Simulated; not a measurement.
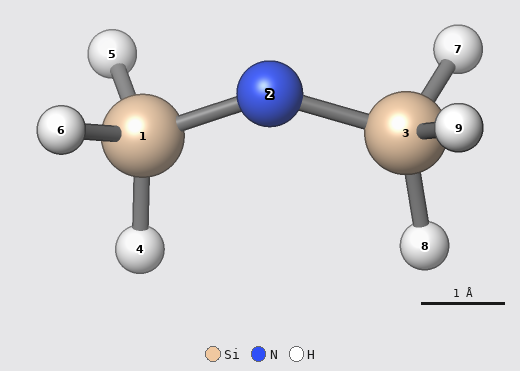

**Figure 1.** The input geometry (ball-and-stick view, seen on its broad side; atoms are numbered from 1 in the order of the input).

Single-point calculation, with input and output: Si2NH6

System: Si2NH6, multiplicity 2.
Method: RPA (PBE)/cc-pVDZ, UKS.

The geometry comes from this level: PBE0-D4/def2-TZVP.

Output
```
Functional definition: PBE
  name "PBE"
  parameter kappa = 0.804
  parameter beta = 0.06672455060314922
  exchange = pbe_x(kappa = kappa, mu = beta*pi^2/3)
  correlation = pbe_c(beta = beta)
1920 factors; integrals over basis functions are off by at most 3.9e-9 eV
mean field evaluation 1: about -17324.1802 eV, gradient 3.8e1 eV
mean field evaluation 2: about -17324.1693 eV, gradient 3.8e1 eV
mean field evaluation 4: about -17330.2285 eV, gradient 9.0e0 eV
mean field evaluation 8: about -17330.8655 eV, gradient 3.4e-1 eV
mean field evaluation 16: about -17330.8664 eV, gradient 5.1e-4 eV
mean field evaluation 32: about -17330.8594 eV, gradient 1.0e0 eV
mean field -17330.86637790 eV, -636.8975921048 hartree, gradient 5.0e-8 eV, S^2 0.753318; 4 other end points of the search recorded, 0 dependent functions left out
11 core orbitals not correlated: weight in the atoms' cores, before any rotation towards them, 1.000 or more for the frozen orbitals, at most 0.000 for the correlated occupied ones
reference -17299.19318235 eV, -635.7336236371 hartree; 10, 9 occupied and 59, 60 virtual orbitals, 1920 factors
Total energy: -17317.21966071 eV, -636.3960844979 hartree
```

This output came from the following input.

The input
```yaml
crystal:
  periodic: [false, false, false]
  atoms:
    - {symbol: Si, position_ang: [-0.774000, 1.094500, -0.884000]}
    - {symbol: "N", position_ang: [0.224400, 0.477800, 0.374000]}
    - {symbol: Si, position_ang: [0.765200, -1.055200, 0.937300]}
    - {symbol: H, position_ang: [-1.664400, 0.094300, -1.538200]}
    - {symbol: H, position_ang: [0.163300, 1.647100, -1.901700]}
    - {symbol: H, position_ang: [-1.607900, 2.192700, -0.329500]}
    - {symbol: H, position_ang: [2.187500, -1.161100, 0.507000]}
    - {symbol: H, position_ang: [0.011800, -2.229300, 0.412900]}
    - {symbol: H, position_ang: [0.694200, -1.060900, 2.422000]}
basis:
  gaussian:
    orbitals: cc-pVDZ
accuracy: high
correlation:
  method: rpa
  frozen_orbitals: {H: 0, "N": 1, Si: 5}
hamiltonian:
  xc: pbe
magnetization:
  spin_polarized: true
  initial_magnetization: 1
```

Command:
```bash
dft run molecule.yaml --threads 1 --pin off --max-ram 2610MiB --events-out events.jsonl --progress --plain --runs-dir runs
```

Results in brief

| quantity | value |
| --- | --- |
| outcome | converged |
| total energy | −636.396084 hartree |
| SCF energy | −636.897592 hartree |
| correlation energy | −0.662461 hartree |
| basis functions | 80 |
| ⟨S²⟩ | 0.753 |
| SCF solution under orbital rotations | stable |
| hardware | 1 thread of Arm Neoverse V1, 24 GiB of memory available, shared host |
| wall time | 16 s |
| peak memory | 0.36 GiB |
